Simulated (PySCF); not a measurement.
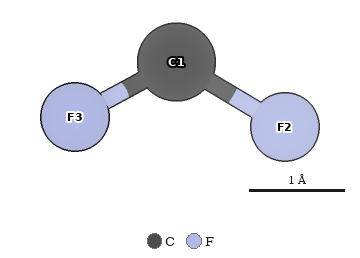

*The starting structure (ball-and-stick view, seen at a tilt; atoms are numbered from 1 in the order of the input).*

Bond lengths as drawn: C–F 1.27 to 1.33 Å.

# Geometry relaxation, with input and output: CF2

CF2, multiplicity 3, computed with PBE0-D3(BJ)/def2-SVP geometry optimisation, gas phase (PySCF 2.14.0).

## Input
```
{"job": {"xc": "PBE0", "basis": "def2-SVP", "d3": "d3bj", "grid": 2, "kind": "geom", "shake": 0.01}, "charge": 0, "multiplicity": 3}
C      0.019757     0.425386     0.015409
F     -1.138266    -0.231963     0.002030
F      1.113040    -0.225825    -0.024066
```

The first line tells a small driver script what to run in PySCF; the rest is the geometry in Å.

Launch command:
```bash
OMP_NUM_THREADS=1 python <driver script> task.json out
```

## The program's output
```
step   0  E = -237.20235956  max force = 0.041522
step   1  E = -237.20247939  max force = 0.032949
step   2  E = -237.20361135  max force = 0.010794
step   3  E = -237.20372369  max force = 0.002468
step   4  E = -237.20373059  max force = 0.000320
optimisation converged
```

## Trajectory as extended XYZ (Å, eV, eV/Å), 5 frames, from step=0 to step=4
```
3
Properties=species:S:1:pos:R:3:forces:R:3 step=0 energy=-6454.60497
C     0.0198    0.4254    0.0154   -2.1351   0.3196   0.0368
F    -1.1383   -0.2320    0.0020    0.7426   0.4630   0.0097
F     1.1130   -0.2258   -0.0241    1.3925  -0.7826  -0.0464
3
Properties=species:S:1:pos:R:3:forces:R:3 step=1 energy=-6454.60823
C     0.1862   -0.4056   -0.0222   -1.6943  -1.1199  -0.0217
F     0.9388    0.6207    0.0115    1.0231   1.2719   0.0360
F    -1.1312   -0.2473    0.0041    0.6712  -0.1520  -0.0144
3
Properties=species:S:1:pos:R:3:forces:R:3 step=2 energy=-6454.63903
C     0.1735   -0.4090   -0.0221   -0.5551  -0.1180   0.0056
F     0.9552    0.6311    0.0107    0.0694   0.1463   0.0011
F    -1.1349   -0.2544    0.0048    0.4856  -0.0282  -0.0067
3
Properties=species:S:1:pos:R:3:forces:R:3 step=3 energy=-6454.64209
C     0.1698   -0.4124   -0.0222   -0.1160   0.0508   0.0062
F     0.9533    0.6328    0.0108   -0.0109  -0.0257  -0.0052
F    -1.1293   -0.2526    0.0048    0.1269  -0.0251  -0.0010
3
Properties=species:S:1:pos:R:3:forces:R:3 step=4 energy=-6454.64228
C     0.1685   -0.4118   -0.0222    0.0050   0.0165   0.0028
F     0.9534    0.6325    0.0107   -0.0126  -0.0141  -0.0046
F    -1.1281   -0.2530    0.0048    0.0077  -0.0023   0.0018
```

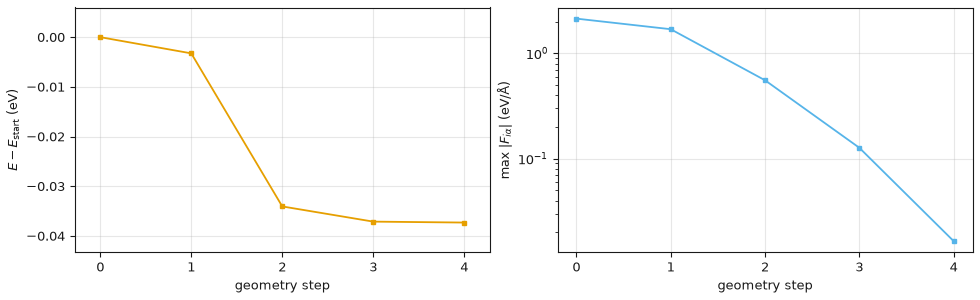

*Progress of the relaxation, step by step (steps are counted from 0).*

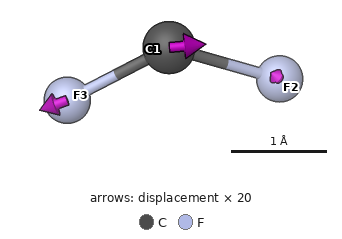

*The starting structure with the displacements as pink arrows, magnified 20 times (ball-and-stick view, seen at a tilt). The two geometries are laid on each other by the best rigid fit.*

The energy falls by 0.037 eV in 4 geometry steps. The largest force component goes from 2.1 to 0.017 eV/Å. The largest move after the best rigid fit is that of C1, 0.020 Å. Largest moves by element: C 0.020 Å, F 0.016 Å. Among the contacts that change: C1–F3 1.273 → 1.307 Å, C1–F2 1.332 → 1.307 Å. (Atoms are counted from 1 in the order of the input.)

## Results in brief

- outcome: converged
- total energy: −237.203731 hartree
- ⟨S²⟩: 2.003
- dipole moment: 0.37 D
- point group: C2v
- hardware: 1 CPU thread, shared host
- wall time: 8.5 s
- peak memory: 0.27 GiB

Hardware: one thread of Arm Neoverse N1. The machine was shared with other jobs.
